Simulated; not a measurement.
## One crystal, many levels of theory: AlP (honeycomb monolayer)

Wanted: a ladder of band gaps for AlP (honeycomb monolayer), cheapest first.

Program: an electronic-structure code. Level of theory: density functionals, hybrids and G0W0, plane waves, PAW. Results are calculated unless marked as measured.

In doubt: masses and optical values from hybrid runs of this build are listed as unsure (step 6), which bears on the screening that GW takes from such a start.

**1. The starting structure**

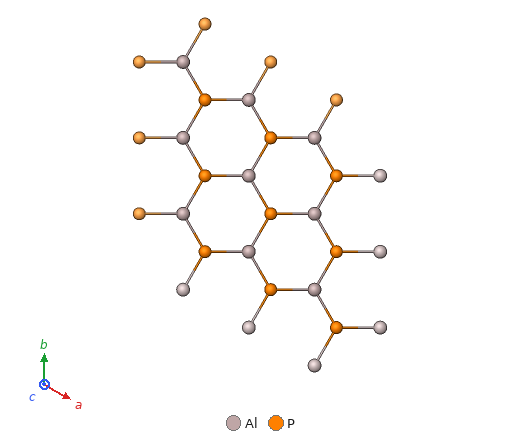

The starting structure, seen from above (aluminium light grey, phosphorus orange). 3×3×1 cells are drawn. Some periodic images of atoms are drawn too.

The cell holds 2 atoms: 1 Al and 1 P. Its edges and angles: a = 3.894 Å, b = 3.894 Å, c = 23.200 Å, α = 90.0°, β = 90.0°, γ = 120.0°. Vacuum lies along c.

As a file:

```cif
data_structure
_symmetry_space_group_name_H-M 'P 1'
_symmetry_Int_Tables_number 1
_cell_length_a 3.8935
_cell_length_b 3.8935
_cell_length_c 23.2000
_cell_angle_alpha 90.000
_cell_angle_beta 90.000
_cell_angle_gamma 120.000
_cell_volume 304.58
loop_
_atom_site_label
_atom_site_type_symbol
_atom_site_fract_x
_atom_site_fract_y
_atom_site_fract_z
_atom_site_occupancy
Al1 Al 0.33333 0.66667 0.49961 1
P2 P 0.66667 0.33333 0.50039 1
```

The structure was relaxed with LDA. The runs that relaxed it are not among those shown. The Coulomb interaction is cut off across the vacuum.

**2. LDA on the 6×6×1 mesh**

The cheap functional maps the bands first; the places of the edges decide which points the dearer methods must see.

This step: DFT, LDA, plane waves, PAW; PAW set soft_1.

File input.yaml:

```yaml
crystal:
  lattice:
    - [3.8935174208, 0.0, 0.0]
    - [-1.9467587104, 3.3718849965, 0.0]
    - [0.0, 0.0, 23.2]
  atoms:
    - { symbol: Al, position: [0.3333333333, 0.6666666667, 0.4996058918] }
    - { symbol: P, position: [0.6666666667, 0.3333333333, 0.5003941082] }
  periodic: [true, true, false]
kpoints:
  mp_grid: { grid: [6, 6, 1] }
  band_path:
    path:
      - [0, 0, 0]
      - [0.5, 0, 0]
      - [0.3333333333333, 0.3333333333333, 0]
      - [0, 0, 0]
    npoints: 10
hamiltonian:
  xc: lda
  pseudopotentials: { kind: paw, paw: { folder: soft_1 }, xc_functional: pbe }
scf:
  occupations: { method: fermi_dirac, width: 0.02 }
  n_extra_bands: 4
output:
  eigenvalues: true
  write_density: true
  write_potential: true
  elf: true
  volumetric_format: npy
```

Launch:

```sh
dft run input.yaml --threads 4 --pin off --max-ram 17510MiB --backend cpu --events-out ev --progress --plain --runs-dir out
```

Numbers of over 12 decimals in the logs are rounded to 6 here.

The program printed:

```text
scf.n_extra_bands = 4 over 4 filled bands (N_el = 8.0): the run solves 8 bands
Engine: dft, aarch64-unknown-linux-gnu
Pseudopotentials: kind: paw
Pseudopotential: Al, paw, valence charge 3, recommended cutoff 420 eV (normal), soft_1/Al.paw
Pseudopotential: P, paw, valence charge 5, recommended cutoff 420 eV (normal), soft_1/P.paw
Functional definition: SPW92
  exchange = slater_x
  correlation = pw_c
Crystal: 2 atoms, lattice volume = 304.581 Å³
Basis set: ecut = 420 eV, 6005 PW (Γ)
Bands: 8, of which v1, the nominal top of the filled ones, is band 4 counted from 1 (3 counted from 0)
Symmetry: 6 space group operations
Space group: P3m1 (ITA 156), of the structure as read, at distance tolerance 6.7e-5 Å
k-points: 7 of 36 (time reversal used)
Non-local potential: Al, projectors of the file, l = 0: 2, l = 1: 2, l = 2: 1
Non-local potential: P, projectors of the file, l = 0: 2, l = 1: 2, l = 2: 1
PAW form: soft (Blöchl's): semilocal exchange-correlation on the pseudo side does not see the compensation charge
PAW frozen core: Al, regenerated for the run's functional, and the local potential with it (the file was generated under x = pbe(κ = 0.804, μ = 0.219515), c = pbe(β = 0.066725))
PAW frozen core: P, regenerated for the run's functional, and the local potential with it (the file was generated under x = pbe(κ = 0.804, μ = 0.219515), c = pbe(β = 0.066725))
PAW one-centre angular grid: Al, 110 points (default); XC on 64 Gauss nodes
PAW one-centre angular grid: P, 110 points (default); XC on 64 Gauss nodes
Initial density: superposition of atomic densities (neutral atoms: chi_scale 0, normalization atom)
Initial wavefunctions: pseudopotential atomic-orbital guess
Functional: x = slater, c = lda
SCF iter   1: F=—  HF=-1239.556970 eV  |F-HF|=—  |Δ(HF+E_count)|=         —  Δρ=2.02e-2  dr2=2.26e0  ethr=3.10e-3  ⟨swp⟩=12.6  Hψ=823  notcnv=0
preconditioner: auto → none  [insulator: Δε(μ)=2.734 eV  Ē_g=9.659 eV  σ=0.020 eV  W_gap=1.00  n_scr=10 (ndim 8)  ℏωp=6.0 eV  f_vac=0.735  D(μ)=0.00/eV (n_scr^D=0)  ε∞_Penn≈1.4]
SCF iter   2: F=—  HF=-1238.816552 eV  |F-HF|=—  |Δ(HF+E_count)|=   7.40e-1  Δρ=7.72e-3  dr2=1.51e-1  ethr=3.10e-3  ⟨swp⟩=4.6  Hψ=222  notcnv=0
SCF iter   3: F=—  HF=-1238.769757 eV  |F-HF|=—  |Δ(HF+E_count)|=   4.68e-2  Δρ=3.20e-3  dr2=2.79e-2  ethr=1.88e-3  ⟨swp⟩=2.9  Hψ=110  notcnv=0
SCF iter   4: F=—  HF=-1238.766251 eV  |F-HF|=—  |Δ(HF+E_count)|=   3.51e-3  Δρ=1.53e-3  dr2=2.08e-2  ethr=3.49e-4  ⟨swp⟩=3.7  Hψ=135  notcnv=0
SCF iter   5: F=—  HF=-1238.761222 eV  |F-HF|=—  |Δ(HF+E_count)|=   5.03e-3  Δρ=3.82e-4  dr2=5.68e-4  ethr=2.60e-4  ⟨swp⟩=2.9  Hψ=105  notcnv=0
SCF iter   6: F=—  HF=-1238.761191 eV  |F-HF|=—  |Δ(HF+E_count)|=   3.11e-5  Δρ=6.09e-5  dr2=1.15e-5  ethr=7.10e-6  ⟨swp⟩=3.4  Hψ=148  notcnv=0
SCF iter   7: F=—  HF=-1238.761195 eV  |F-HF|=—  |Δ(HF+E_count)|=   3.35e-6  Δρ=2.62e-5  dr2=2.09e-6  ethr=1.44e-7  ⟨swp⟩=2.9  Hψ=96  notcnv=0
SCF iter   8: F=-1238.761194 eV  HF=-1238.761194 eV  |F-HF|=2.44e-8  |Δ(HF+E_count)|=   3.15e-7  Δρ=4.00e-6  dr2=5.19e-8  ethr=1.25e-9  ⟨swp⟩=5.3  Hψ=364  notcnv=0
SCF 1 converged in 8 iterations: F = -1238.761194 eV  dr2 = 5.19e-8
[...]
NSCF: frozen V_eff on 31 k-points
WARN: The output density's exchange-correlation potential varies sharply where the density is thin. Do not read a vacuum level from v_tot or v_xc, or from such a field of the output density. On a cell that repeats whose density bears no net charge and no dipole along the vacuum's axis use v_es (v_loc + v_h of the components); under efield.dipole_correction with no amplitude use v_es + v_field, which holds any externa [...]
SCF converged after 8 iterations
Free energy (F): -1238.761194 eV
Harris-Foulkes:  -1238.761194 eV  (|F-HF|=2.44e-8)
Internal energy: -1238.761194 eV  (E = F + TS)
E sigma→0 (E₀):  -1238.761194 eV
Fermi energy:    -4.410215 eV
--- Per-component energies (eV) ---
  E_band       = -78.189346
  E_kinetic    = 90.603630
  E_local      = -2327.594711  (includes V_loc(G=0)·N_el)
  E_nonlocal   = 44.896770
  E_hartree    = 1107.668557
  E_xc         = -108.387556
  E_vxc        = -89.146450  (∫ρ·V_xc dr)
  E_paw        = -974.715645  (= ΣΔE_a)
  E_vpaw       = -12.288938  (= ΣTr[D̂ρ^β])
  E_aug_tail   = -0.000004  (compensation charges beyond the density's cutoff)
  E_ewald      = 928.594696
  E_core_change = 0.173068  (= ΣΔE_core)
  E_smearing   = -0.000000  (= −TS)
  E_closure    = 0.000000  (closes the sum)
  Σ components = -1238.761194   (vs F -1238.761194, Δ=0.00e0)
--- Band table (eV; the first three rows and the last of 7) ---
  k-point 0: bands = ["-16.2316", "-7.5361", "-6.4658", "-6.4658", "-3.1386", "-1.0818", "-0.9973", "-0.9973"]
  k-point 1: bands = ["-15.9784", "-7.9326", "-7.2557", "-6.7902", "-2.4170", "-1.2172 (-1.2172°)", "-0.3094", "-0.2207"]
  k-point 2: bands = ["-15.3290", "-9.9487", "-7.2923", "-6.4962", "-2.9576", "-1.9112", "-0.1777", "1.2443"]
  k-point 6: bands = ["-14.6299", "-10.6680", "-9.1428", "-5.5418", "-2.9439", "-0.2781", "0.4119", "0.7083"]
  ° read free of the cell's end (the report's vacuum.weakly_bound_levels)
```

The job ended after 1.8 s (4 threads of Arm Neoverse V2, shared host; peak memory 0.41 GiB).

Reading the cycles: dr2 is the Hartree energy of the density residual (eV), the measure of convergence; HF is the Harris–Foulkes estimate of the energy, which meets the free energy F at convergence.

This step gave:

- filled bands: 4
- gap: 2.271 eV
- valence top at: K
- conduction bottom at: M
- least direct gap: 2.597 eV
- cell height: 23.2 Å
- thickness between outer atoms: 0.01829 Å
- ionisation potential (top face): 5.566 eV
- electron affinity (top face): 3.295 eV

The gap is indirect, with the least direct gap 0.33 eV higher.

**3. HSE06 on the 3×3×1 mesh**

The screened hybrid is the usual rung above semilocal functionals: a quarter of exact exchange, cut off beyond a few ångström.

This step: DFT, HSE06, plane waves, PAW; PAW set soft_1.

File input.yaml:

```yaml
crystal:
  lattice:
    - [3.8935174208, 0.0, 0.0]
    - [-1.9467587104, 3.3718849965, 0.0]
    - [0.0, 0.0, 23.2]
  atoms:
    - { symbol: Al, position: [0.3333333333, 0.6666666667, 0.4996058918] }
    - { symbol: P, position: [0.6666666667, 0.3333333333, 0.5003941082] }
  periodic: [true, true, false]
kpoints:
  mp_grid: { grid: [3, 3, 1] }
  band_path:
    path: [[0.0, 0.0, 0.0], [0.5, 0.0, 0.0], [0.3333333333, 0.3333333333, 0.0]]
    npoints: 1
hamiltonian:
  xc: hse06
  pseudopotentials: { kind: paw, paw: { folder: soft_1 } }
scf:
  occupations: { method: fixed }
  n_extra_bands: 4
  convergence: { dr2_threshold: 1.0e-10 }
output:
  eigenvalues: true
```

The program printed:

```text
[...]
exact exchange: scf.exx.singularity resolves to wigner_seitz, which cuts the screened interaction at the faces of the exchange supercell's Wigner-Seitz cell, so that each pair interacts once, at the shortest of its separations (the periodic images that this leaves out come, for a point-like exchange hole, to about 0.001 eV on a filled level). The cut falls within the interaction's reach, and what an exchange supercel [...]
[...]
davidson cushion auto → on  (no smearing: the cushion is to keep the highest requested band from converging to the state above it; pin scf.eigensolver.cushion to override)
Crystal: 2 atoms, lattice volume = 304.581 Å³
Basis set: ecut = 420 eV, 6005 PW (Γ)
Bands: 8, of which v1, the nominal top of the filled ones, is band 4 counted from 1 (3 counted from 0)
Symmetry: 6 space group operations
[...]
k-points: 3 of 9 (time reversal used)
[...]
SCF 3 converged in 4 iterations: F = -1294.175316 eV  dr2 = 3.35e-11
hybrid outer 2: dexx = +3.194e-8 eV, tail = 1.23e-10 eV, Δε = 3.47e-4 eV (about 4.73e-6 eV left of the loop's levels)
the search or the solves at the SCF's close seem to have found levels that the self-consistency loop had missed (the run counts 1). By its estimate they hold under 1e-12 electrons; where the run keeps them, the occupations were computed again with them
NSCF: frozen V_eff on 3 k-points
hybrid SCF converged: 2 outer / 10 inner (+5 warm-up), last move |dexx| = 3.19e-8 eV, tail = 1.23e-10 eV
Stability not checked: this state was not tested for a lower state beside it, because the functional holds exact exchange (a hybrid, or Hartree-Fock), whose exchange loop this test does not read (fock_operator; see scf.lower_state_search)
Free energy (F): -1294.175316 eV
Frozen-core exchange: fock
[...]
Internal energy: -1294.175316 eV  (E = F + TS)
E sigma→0 (E₀):  -1294.175316 eV
Fermi energy:    -5.796697 eV
[...]
--- Band table (eV) ---
[...]
the weakly bound empty levels are not read free of the cell's end (exact_exchange)
```

It took 5.1 s on 4 threads; peak memory 0.59 GiB.

This step gave:

| Item | Value |
| --- | --- |
| gap | 3.283 eV |
| valence top at | K |
| conduction bottom at | M |
| least direct gap | 3.473 eV |
| cell height | 23.2 Å |
| thickness between outer atoms | 0.01829 Å |
| ionisation potential (top face) | 5.824 eV |
| electron affinity (top face) | 2.542 eV |
| exact-exchange fraction | 0.25 |

The gap stands +1.01 eV against LDA.

**4. PBE0 on the 3×3×1 mesh**

PBE0 keeps its quarter of exact exchange at all distances, which suits crystals with ε∞ near 4 best.

This step: DFT, PBE0, plane waves, PAW; PAW set soft_1.

Edit input.yaml of step 3 so:

```diff
@@ -15,3 +15,3 @@
 hamiltonian:
-  xc: hse06
+  xc: pbe0
   pseudopotentials: { kind: paw, paw: { folder: soft_1 } }
@@ -20,3 +20,2 @@
   n_extra_bands: 4
-  convergence: { dr2_threshold: 1.0e-10 }
 output:
```

The program printed:

```text
[...]
Crystal: 2 atoms, lattice volume = 304.581 Å³
Basis set: ecut = 420 eV, 6005 PW (Γ)
Bands: 8, of which v1, the nominal top of the filled ones, is band 4 counted from 1 (3 counted from 0)
Symmetry: 6 space group operations
[...]
k-points: 3 of 9 (time reversal used)
[...]
SCF 3 converged in 2 iterations: F = -1294.523149 eV  dr2 = 5.16e-8
[...]
Free energy (F): -1294.523149 eV
Frozen-core exchange: fock
[...]
Internal energy: -1294.523149 eV  (E = F + TS)
E sigma→0 (E₀):  -1294.523149 eV
Fermi energy:    -6.166932 eV
[...]
--- Band table (eV) ---
[...]
the weakly bound empty levels are not read free of the cell's end (exact_exchange)
```

Wall time 5.1 s (4 threads); peak memory 0.58 GiB; 16 s of CPU time.

This step gave:

```yaml
gap: 4.005 eV
valence_top_at: K
conduction_bottom_at: M
least_direct_gap: 4.198 eV
ionisation_potential_top_face: 6.195 eV
electron_affinity_top_face: 2.190 eV
```

The gap stands +1.73 eV against LDA.

**5. G0W0@LDA, 6×6×1 mesh, 590 empty bands, screening to 90 eV, PAW set soft_1 files**

G0W0 replaces the xc potential by the self-energy, built once from these orbitals. Only a window of levels is corrected, while the sums run over the empty bands that the input names. This step takes PAW set soft_1 files.

This step: G0W0 on LDA, plane waves, PAW; PAW set soft_1.

File input.yaml:

```yaml
crystal:
  lattice:
    - [3.8935174208, 0.0, 0.0]
    - [-1.9467587104, 3.3718849965, 0.0]
    - [0.0, 0.0, 23.2]
  atoms:
    - { symbol: Al, position: [0.3333333333, 0.6666666667, 0.4996058918] }
    - { symbol: P, position: [0.6666666667, 0.3333333333, 0.5003941082] }
  periodic: [true, true, false]
kpoints:
  mp_grid: { grid: [6, 6, 1] }
hamiltonian:
  xc: lda
  pseudopotentials: { kind: paw, paw: { folder: soft_1 }, xc_functional: pbe }
scf:
  occupations: { method: fixed }
  convergence: { dr2_threshold: 1.0e-10 }
gw:
  n_empty_bands: 590
  ecut_chi: 90.0
  qp_bands: [v2, c2]
  qp_kpoints: band_edges
  screening: { model: contour_deformation }
```

The program printed:

```text
[...]
Crystal: 2 atoms, lattice volume = 304.581 Å³
Basis set: ecut = 420 eV, 6005 PW (Γ)
Bands: 8, of which v1, the nominal top of the filled ones, is band 4 counted from 1 (3 counted from 0)
Symmetry: 6 space group operations
[...]
k-points: 7 of 36 (time reversal used)
[...]
1     6     -1.2172    -3.7427    -3.1169    -7.5700  0.7697    -0.4905    -0.5068  root
[...]
6     3     -9.1429   -15.4258     2.4112   -12.1558  0.6779   -10.0417   -10.0018  root
     6     4     -5.5419   -14.1008     1.1636   -12.0598  0.7212    -6.4430    -6.4193  root
     6     5     -2.9439    -4.8687    -3.3291    -8.9289  0.7456    -2.1965    -2.2128  root
     6     6     -0.2781    -2.9276    -3.4184    -7.0203  0.7558     0.4212     0.3960  root
[key lines of the parts left out:]
SCF converged after 11 iterations
Free energy (F): -1238.761194 eV
Fermi energy:    -5.541864 eV
```

It took 4.1 min on 4 threads; peak memory 5.9 GiB; 16 min of CPU time.

This step gave:

```
bands summed                                 : 594
plane waves in the screening matrix          : 533
G0W0 gap on the mesh                         : 4.078 eV
k of the valence top                         : 0.3333, 0.3333, 0
k of the conduction bottom                   : 0, -0.5, 0
starting gap on the mesh                     : 2.271 eV
least direct G0W0 gap on the computed points : 4.207 eV
```

The gap on the mesh goes from 2.27 eV to 4.08 eV, a correction of +1.81 eV. Between the two edge states, bare exchange in place of the xc potential would open the gap by 6.47 eV, and correlation takes back 4.67 eV.

**6. G0W0@HSE06, 6×6×1 mesh, 274 empty bands, screening to 54 eV, PAW set soft_1 files**

The same correction from a different start measures what one shot leaves open. Bands and cutoff are not those of the step before, so part of the change comes from them.

This step: G0W0 on HSE06, plane waves, PAW; PAW set soft_1.

input.yaml, the sections that differ from step 5:

```yaml
hamiltonian:
  xc: hse06
  pseudopotentials: { kind: paw, paw: { folder: soft_1 } }
scf:
  occupations: { method: fixed }
gw:
  n_empty_bands: 274
  ecut_chi: 54.0
  qp_bands: [v2, c2]
  qp_kpoints: band_edges
  screening: { model: contour_deformation }
# crystal, kpoints: as in step 5
```

The program printed:

```text
[...]
Crystal: 2 atoms, lattice volume = 304.581 Å³
Basis set: ecut = 420 eV, 6005 PW (Γ)
Bands: 8, of which v1, the nominal top of the filled ones, is band 4 counted from 1 (3 counted from 0)
Symmetry: 6 space group operations
[...]
k-points: 7 of 36 (time reversal used)
[...]
1     5     -1.6788    -5.4846    -2.9373    -9.1237  0.8015    -0.9677    -0.9771  root
     1     6     -0.6638    -3.1464    -2.4005    -6.1103  0.8300    -0.0947    -0.1004  root
[...]
6     3     -9.6850   -15.5337     2.1806   -12.8279  0.7323   -10.2190   -10.2101  root
     6     4     -5.8335   -14.1695     1.1813   -12.3744  0.7706    -6.4543    -6.4473  root
     6     5     -2.3325    -4.5948    -2.9069    -8.1221  0.7917    -1.7049    -1.7122  root
     6     6      0.3704    -2.8251    -2.8985    -6.2647  0.8004     0.9196     0.9115  root
[key lines of the parts left out:]
Free energy (F): -1294.326508 eV
Fermi energy:    -5.833471 eV
```

The job ended after 2.4 min (4 threads; peak memory 2.3 GiB).

This step gave:

| Quantity | Value |
| --- | --- |
| bands summed | 278 |
| plane waves in the screening matrix | 285 |
| G0W0 gap on the mesh | 4.637 eV |
| k of the valence top | 0.3333, 0.3333, 0 |
| k of the conduction bottom | 0, -0.5, 0 |
| starting gap on the mesh | 3.268 eV |
| least direct G0W0 gap on the computed points | 4.735 eV |

Against the run with 6×6×1 mesh, 590 empty bands, screening to 90 eV, PAW set soft_1 files on LDA, the gap moves by +0.56 eV, while the start moved by +1.00 eV.

**7. All levels together**

Times are wall times on 4 threads of Arm Neoverse V2, shared host, good to a factor of about two. G0W0 rows are gaps on the mesh, lowered by the amount that the mesh misses the start's edges, a rough step that assumes the same correction there, and left as they are where G0W0 moved an edge. Each GW time includes its own self-consistent start, and the row with a band path holds that path's cost.

```
     level   mesh  empty bands, cutoff  gap (eV)  least direct gap (eV)     time
       LDA  6×6×1                    -      2.27                   2.60    1.8 s
     HSE06  3×3×1                    -      3.28                   3.47    5.1 s
      PBE0  3×3×1                    -      4.01                   4.20    5.1 s
  G0W0@LDA  6×6×1           590, 90 eV      4.08                      -  4.1 min
G0W0@HSE06  6×6×1           274, 54 eV      4.64                      -  2.4 min
```

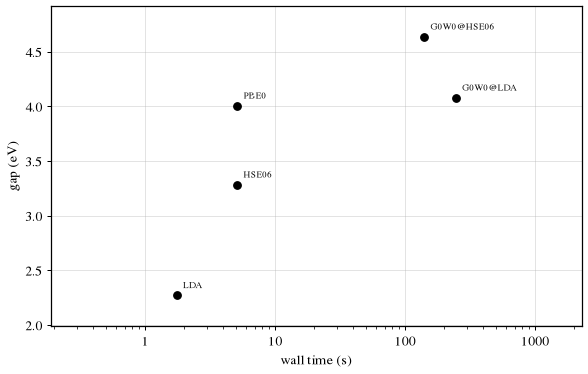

Gap against wall time for each level.

**8. Outcome**

```yaml
lda: 2.27 eV
hse06: 3.28 eV
pbe0: 4.01 eV
g0w0_lda: 4.08 eV (594 bands)
g0w0_hse06: 4.64 eV (278 bands)
how_g0w0_is_read: gap on the mesh, lowered by the amount that the mesh misses the start's edges, a rough step that assumes the same correction there
known_limits: not at the basis limit; coarse mesh for a sheet
```

**Reading.** The lowest rung within 0.25 eV of G0W0@LDA is PBE0 (4.01 eV), though that yardstick moves with the start of G0W0. Of the functionals, PBE0 lies nearest G0W0@LDA (−0.07 eV), at 0.021 times its time. The G0W0 values span 0.56 eV over their starting points, which themselves span 1.00 eV; the highest and lowest are at different counts of bands, so the spread is not like for like. PBE0 lies 0.72 eV above HSE06, from the long-range exchange that HSE06 screens away. The G0W0 rows differ in bands and cutoff, so their differences hold a basis part of either sign. Bands and cutoff are finite, so the gap is not at the basis limit. The miss can reach some tenths of an eV and take either sign; the mesh is an error of its own. The mesh in the plane is coarse for a sheet; gap and any exciton binding can still move on denser ones.

[Paths, hosts, dates, memory and timing lines, banners, echoed tables and standing remarks are left out of the program output.]

[Logs are printed without paths, hosts, clocks, repeated set-up lines and the standing remarks that a program may print on its own settings, such as how far it seeks lower states.]

[Runs of the session that timed out or met a known fault of the program may be left out.]

[Cells called generated may have been cut or substituted from an entry of the Crystallography Open Database or the Materials Project.]

[Hosts, paths, dates, database ids (printed as entryN), source tags and the programs' standing remarks are cut or masked in the printed files.]
